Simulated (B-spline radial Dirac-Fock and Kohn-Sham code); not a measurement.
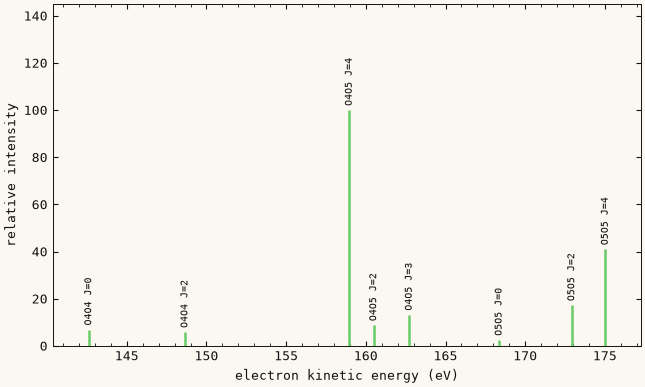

**Figure.** The Auger multiplet of an N7 hole with both final holes in O45, lines labelled by the leading pair of holes and J, as sticks. Kinetic energies count from the vacuum level; very weak lines are left out. Lines are named by their largest jj component, which in light atoms can differ from the customary names. The figure is for Cf⁵⁺ ([Rn] 5f7). Computed with a radial B-spline solver: Dirac–Fock ΔSCF energies in intermediate coupling of the two holes, Coulomb rates, valence shells as spectators.

The strongest line is N7-O4O5 J=4 at 159.0 eV (51 % of the multiplet), followed by N7-O5O5 J=4 at 175.0 eV (21 %), N7-O5O5 J=2 at 172.9 eV (8.8 %), N7-O4O5 J=3 at 162.7 eV (6.7 %). The lines shown span 142.6 eV to 175.0 eV.
